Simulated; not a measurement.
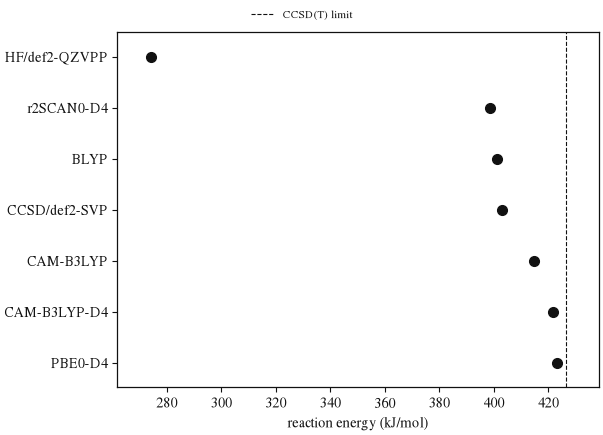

Electronic reaction energy of C₃H₉AlS (C[CH](C)[AlH][SH]) → CH₂ ([CH2]) [triplet] + C₂H₇AlS (C[CH2][AlH][SH]) (SMILES in brackets) at several levels (functionals in def2-TZVPP unless a basis is named), isolated molecules at PBE0-D4 triple-zeta geometries, minima by their frequencies, no zero-point or thermal terms. The line is frozen-core CCSD(T) at the basis limit (MP2 extrapolated from triple and quadruple zeta, plus CCSD(T) less MP2 in a smaller set). No dispersion term is added to BLYP and CAM-B3LYP. The distance of CCSD/def2-SVP to the limit includes basis error. The limit lies 10.7 kJ/mol from CCSD(T)/def2-TZVPP, so the line itself is uncertain by a part of that.

**What range do the values span, the line included?**

From 274.0 kJ/mol (HF/def2-QZVPP) to 426.5 kJ/mol (CCSD(T) limit).

**Give the values.**

```csv
level,kJ/mol,less CCSD(T) limit
HF/def2-QZVPP,274.0,−152.4
r2SCAN0-D4,398.5,−28.0
BLYP,401.2,−25.3
CCSD/def2-SVP,402.9,−23.5
CAM-B3LYP,414.6,−11.8
CAM-B3LYP-D4,421.6,−4.9
PBE0-D4,423.3,−3.1
CCSD(T) limit,426.5,0.0
```

Note: one conformer of each flexible molecule; other spin states of the triplet species weren't compared here.
